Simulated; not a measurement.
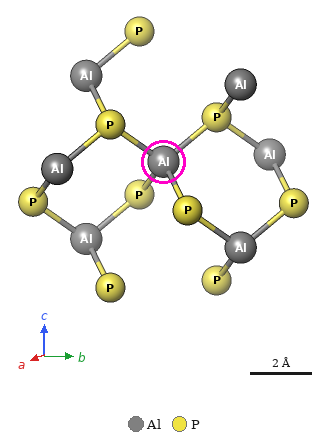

Perfect AlP. A ball-and-stick model of the atoms within 5.4 Å of one point, in a slice 4.2 Å thick across the line of sight, seen slightly off an axis.

Level of theory: DFT, PBEsol, PAW, plane waves. Settings: plane-wave cutoff 420 eV; k-point mesh 1 × 1 × 1; mesh shifted by (0.25, 0.25, 0.25); collinear spin. Fermi-Dirac smearing of 0.01 eV. The axes drawn are those of the host's conventional cell.

An aluminium atom is replaced by silver at the ringed place, in charge state 0. The supercell has 64 sites, and the atoms are relaxed at the host's cell.

How do the neighbours respond?

Answer. In the host the Al atom has 4 P at 2.37 Å; the Ag atom ends with 4 P at 2.41 to 2.45 Å. Of the host's atoms, a phosphorus atom moves furthest from its site, by 0.08 Å. The cell's net moment is 2.00 μB.

The relaxed defect, seen from the same direction:

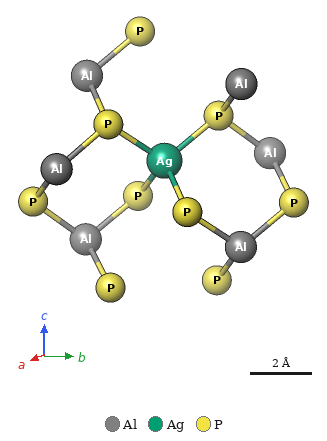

Run time: a run of the PBEsol relaxation behind this (64 atoms in its input) needed 3.6 s of wall time on one NVIDIA GB200 GPU, with 8 threads of Arm Neoverse V2. The machine was shared, and the program was a development build.
